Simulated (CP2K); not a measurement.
**C2H8PSi− (SMILES CC[SiH-]P): PM6**

What is the vertical ionisation energy of C2H8PSi− at PM6? 

The calculation is run with CP2K 2026.2.

2 further runs of the same task are left out: 2 set aside as unsound or not needed.

## Step 1: The structure to begin with

C2H8PSi−: 12 atoms, total charge -1, spin state singlet. SMILES: `CC[SiH-]P`. Geometry: relaxed at GFN2-xTB. This is one conformer, not always the lowest.

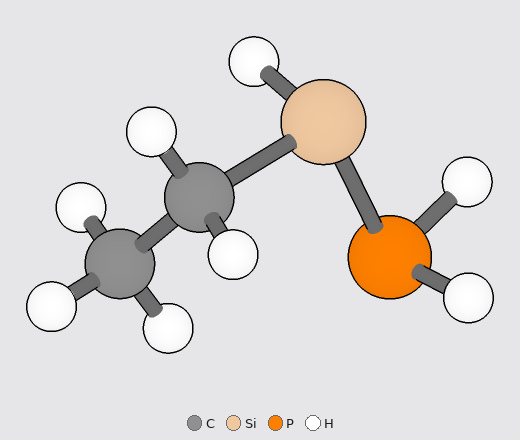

The structure, seen from a chosen angle (carbon grey, silicon light orange, phosphorus orange, hydrogen white).

## Step 2: Energy and gradient at PM6

File molecule.xyz:

```xyz
12

C     -0.080700     1.493230    -0.389160
C     -0.073100     0.730110     0.923660
Si     0.620520    -1.077450     0.803600
P     -0.405980    -1.904650    -1.020210
H      0.932090     1.580240    -0.783780
H     -0.495990     2.504540    -0.290180
H     -0.679710     0.949890    -1.122460
H      0.537610     1.264860     1.660640
H     -1.090380     0.710650     1.330380
H      1.916310    -0.754020     0.097110
H     -1.473090    -2.416070    -0.314740
H      0.292420    -3.081330    -0.894850
```

File gas.inp:

```
&GLOBAL
    PROJECT_NAME gas
    RUN_TYPE ENERGY_FORCE
    PRINT_LEVEL MEDIUM
&END

&FORCE_EVAL
    METHOD Quickstep
    &DFT
        CHARGE -1
        &QS
            METHOD PM6
            EPS_DEFAULT 1.0E-10
            &SE
                &COULOMB
                    CUTOFF [angstrom] 50
                    RC_RANGE [angstrom] 0
                &END
                &EXCHANGE
                    CUTOFF [angstrom] 50
                    RC_RANGE [angstrom] 0
                &END
            &END
        &END
        &POISSON
            PERIODIC NONE
            POISSON_SOLVER ANALYTIC
        &END
        &SCF
            SCF_GUESS ATOMIC
            EPS_SCF 1.0E-06
            MAX_SCF 80
            ADDED_MOS 8
            &DIAGONALIZATION
                ALGORITHM STANDARD
            &END
            &MIXING
                METHOD DIRECT_P_MIXING
                ALPHA 0.4
            &END
        &END
        &PRINT
            &MOMENTS
                PERIODIC F
                REFERENCE COM
                MAX_MOMENT 1
            &END
            &MO ON
                ENERGIES T
                OCCUPATION_NUMBERS T
                NDIGITS 6
                &EACH
                    QS_SCF 0
                &END
                ADD_LAST NUMERIC
            &END
            &HIRSHFELD OFF
            &END
        &END
    &END
    &SUBSYS
        &CELL
            ABC 19.4 21.6 18.8
            PERIODIC NONE
        &END
        &TOPOLOGY
            COORD_FILE_NAME molecule.xyz
            COORD_FILE_FORMAT XYZ
            &CENTER_COORDINATES
            &END
        &END
    &END
    &PRINT
        &FORCES ON
        &END
    &END
&END
```

Command:

```console
OMP_NUM_THREADS=1 cp2k.psmp -i gas.inp -o gas.out
```

Standard output:

```text
CP2K| version string:                                       CP2K version 2026.2
[...]
 GLOBAL| Method name                                                        CP2K
[...]
 GLOBAL| Run type                                                   ENERGY_FORCE
[...]
                             - Atoms:                                         12
[...]
                             - Spherical basis functions:                     34
[...]
 Number of electrons:                                                         26
[...]
     1 P_Mix/Diag. 0.40E+00    0.0     0.79745367       -13.6525329570 -1.37E+01
[...]
    17 DIIS/Diag.  0.90E-07    0.0     0.00000024       -21.1025163852 -3.82E-12
  *** SCF run converged in    17 steps ***
  Core-core repulsion energy [eV]:                           1436.10406701671513
  Core Hamiltonian energy [eV]:                              -912.70127198570822
  Two-electron integral energy [eV]:                        -2195.26293745331259
  Electronic energy [eV]:                                   -2010.33274071236428
  Total energy [eV]:                                         -574.22867369564949
  Atomic reference energy [eV]:                               569.34811789709829
  Heat of formation [kcal/mol]:                              -112.54829935592427
[...]
 SE_DIPOLE| Moment [Debye]          1.83405066      -1.96936236       2.55670878
 SE_DIPOLE| Derivative [a.u.]       0.00000000       0.00000000       0.00000000
 ENERGY| Total FORCE_EVAL ( QS ) energy [hartree]            -21.102516385152491
 FORCES| Atomic forces [hartree/bohr]
 FORCES|   Atom     x               y               z               |f|
 FORCES|      1 -9.20090457E-05  2.51223261E-03  1.69936392E-04   2.51965409E-03
 FORCES|      2 -4.65549726E-03  1.01315916E-02  2.67017040E-03   1.14652786E-02
 FORCES|      3 -3.23617586E-02 -2.28233108E-02 -6.02409797E-02   7.20913488E-02
 FORCES|      4  4.09806363E-02  6.97248560E-02  4.47170913E-02   9.24152928E-02
 FORCES|      5  2.52877229E-03  1.89070206E-03 -3.32004301E-03   4.58171683E-03
 FORCES|      6  5.85944722E-04 -2.21202016E-03  1.04853057E-03   2.51709769E-03
 FORCES|      7 -2.35758600E-03  3.65938339E-03 -5.58802393E-03   7.08345325E-03
 FORCES|      8  3.20143189E-03  2.00200989E-03  5.34983008E-03   6.54812123E-03
 FORCES|      9 -5.30171840E-03 -1.52823436E-03  4.23433592E-03   6.95509302E-03
 FORCES|     10  1.47797533E-02 -4.34537073E-04  4.78280116E-04   1.47938731E-02
 FORCES|     11 -5.14285886E-02 -1.37570026E-02  1.86420593E-02   5.64063934E-02
 FORCES|     12  3.41206194E-02 -4.91656706E-02 -8.16118735E-03   6.03993776E-02
 FORCES| Sum    -5.55111512E-17 -1.38777878E-17 -1.75207071E-16
[...]
```

Wall time 0.26 s (1 thread of Arm Neoverse V1, shared host).

## Step 3: Doublet neutral C2H8PSi, same level

molecule.xyz is that of step 2.

File qs.inp:

```
&GLOBAL
 PROJECT_NAME qs
 RUN_TYPE ENERGY_FORCE
 PRINT_LEVEL MEDIUM
&END

&FORCE_EVAL
 METHOD QS
 &DFT
  MULTIPLICITY 2
  UKS T
  # Quickstep
  &QS
   METHOD PM6
   EPS_DEFAULT 1.0E-10
   &SE
    &COULOMB
     CUTOFF [angstrom] 50
     RC_RANGE [angstrom] 0
    &END
    &EXCHANGE
     CUTOFF [angstrom] 50
     RC_RANGE [angstrom] 0
    &END
   &END
  &END
  # no periodic images
  &POISSON
   PERIODIC NONE
   POISSON_SOLVER ANALYTIC
  &END
  &SCF
   SCF_GUESS ATOMIC
   EPS_SCF 1.0E-06
   MAX_SCF 30
   &OT
    MINIMIZER CG
    PRECONDITIONER FULL_SINGLE_INVERSE
   &END
   &OUTER_SCF
    EPS_SCF 1.0E-06
    MAX_SCF 10
   &END
  &END
  &PRINT
   &MOMENTS
    PERIODIC F
    REFERENCE COM
    MAX_MOMENT 1
   &END
   &MO_CUBES
    NLUMO 5
    NHOMO -1
    WRITE_CUBE F
   &END
   &HIRSHFELD OFF
   &END
  &END
 &END
 &SUBSYS
  # box in angstrom
  &CELL
   ABC 19.4 21.6 18.8
   PERIODIC NONE
  &END
  &TOPOLOGY
   COORD_FILE_NAME molecule.xyz
   COORD_FILE_FORMAT XYZ
   &CENTER_COORDINATES
   &END
  &END
 &END
 # extra output
 &PRINT
  &FORCES ON
  &END
 &END
&END
```

Command:

```console
OMP_NUM_THREADS=1 cp2k.psmp -i qs.inp > qs.out 2>&1
```

Standard output:

```text
CP2K| version string:                                       CP2K version 2026.2
[...]
 GLOBAL| Method name                                                        CP2K
[...]
 GLOBAL| Run type                                                   ENERGY_FORCE
[...]
                             - Atoms:                                         12
[...]
                             - Spherical basis functions:                     34
[...]
 Number of electrons:                                                         13
[...]
     1 OT CG       0.80E-01    0.0     0.10449121       -16.2475531801 -1.62E+01
[...]
    13 OT CG       0.64E+00    0.0     0.00000061       -21.0197596406 -4.08E-10
  *** SCF run converged in    13 steps ***
  Core-core repulsion energy [eV]:                           1436.10406701671513
  Core Hamiltonian energy [eV]:                              -890.85184489304322
  Two-electron integral energy [eV]:                        -2234.45794055497026
  Electronic energy [eV]:                                   -2008.08081517052847
  Total energy [eV]:                                         -571.97674815381333
  Atomic reference energy [eV]:                               569.34811789709829
  Heat of formation [kcal/mol]:                               -60.61765857008101
[...]
 SE_DIPOLE| Moment [Debye]          0.16821235       0.99973271      -1.36354498
 SE_DIPOLE| Derivative [a.u.]       0.00000000       0.00000000       0.00000000
 *** WARNING in qs_scf_post_se.F:140 :: Printing of MO cube files not ***
 *** implemented for Semi-Empirical method.                           ***
 ENERGY| Total FORCE_EVAL ( QS ) energy [hartree]            -21.019759640719990
 FORCES| Atomic forces [hartree/bohr]
 FORCES|   Atom     x               y               z               |f|
 FORCES|      1  2.35845125E-03 -5.97278633E-03  6.73467182E-05   6.42191594E-03
 FORCES|      2 -7.95325302E-04 -1.19079209E-02  1.37964572E-02   1.82420765E-02
 FORCES|      3 -4.06485944E-02  6.00040828E-03 -1.07031508E-01   1.14647533E-01
 FORCES|      4  5.20548180E-02  7.20428205E-02  7.57858321E-02   1.16804813E-01
 FORCES|      5  3.71282541E-03  3.34981860E-03 -4.27184632E-03   6.57685549E-03
 FORCES|      6  3.44187687E-04 -1.63855853E-03  1.79475254E-03   2.45448079E-03
 FORCES|      7 -3.49917210E-03  4.88355958E-03 -6.92933979E-03   9.17110187E-03
 FORCES|      8  3.40778358E-03  4.61708915E-03  6.09274598E-03   8.36971055E-03
 FORCES|      9 -7.20231603E-03  8.67088414E-04  4.75306204E-03   8.67276180E-03
 FORCES|     10  1.03160099E-02 -7.99100116E-03  1.20973873E-02   1.77939017E-02
 FORCES|     11 -5.38520144E-02 -1.38669993E-02  1.51617524E-02   5.76386317E-02
 FORCES|     12  3.38033464E-02 -5.03835183E-02 -1.13166417E-02   6.17189722E-02
 FORCES| Sum    -1.38777878E-17  5.96744876E-16  3.19189120E-16
[...]
```

It took 1.1 s on 1 thread of Arm Neoverse V1, shared host.

## Step 4: Results

Level: PM6.

| quantity | value |
| --- | --- |
| singlet C2H8PSi−: total energy | -21.10252 Eh |
| singlet C2H8PSi−: HOMO energy | -2.38 eV |
| singlet C2H8PSi−: LUMO energy | 4.76 eV |
| singlet C2H8PSi−: HOMO–LUMO gap | 7.14 eV |
| singlet C2H8PSi−: heat of formation at this unrelaxed shape | -112.5 kcal/mol |
| singlet C2H8PSi−: largest force on an atom | 4.752 eV/Å |
| doublet neutral C2H8PSi: total energy | -21.01976 Eh |
| doublet neutral C2H8PSi: dipole moment | 1.70 D |
| doublet neutral C2H8PSi: heat of formation at this unrelaxed shape | -60.6 kcal/mol |
| doublet neutral C2H8PSi: largest force on an atom | 6.006 eV/Å |
| vertical detachment energy (to the doublet neutral) | 2.252 eV |

The vertical ionisation energy comes to 2.25 eV (217 kJ/mol). The largest force (singlet C2H8PSi−) is 4.75 eV/Å: the shape isn't a stationary point for this species at this level.
